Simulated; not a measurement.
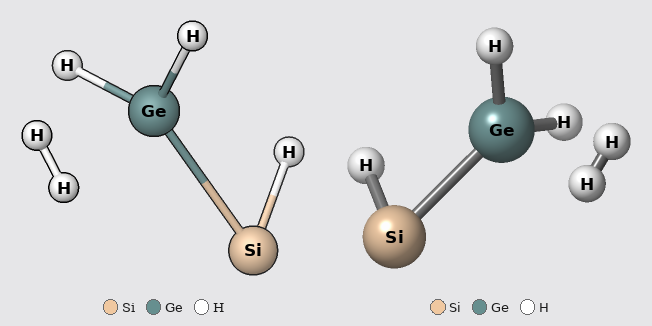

The picture comes from a calculation with the program.

Two views of one molecule.

The species has charge +1 and is a spin singlet.

Description:

It has 7 atoms: 1 germanium, 5 hydrogen and 1 silicon (GeH₅Si⁺). Judged by distances it falls into 2 fragments: GeH3Si, H2. Coordination, clear cases only: 1 Si bent.

The run behind this (7 atoms in its input) took 27 s of wall time on 2 threads of Arm Neoverse N1. The host was shared with other jobs. The program was a development build.
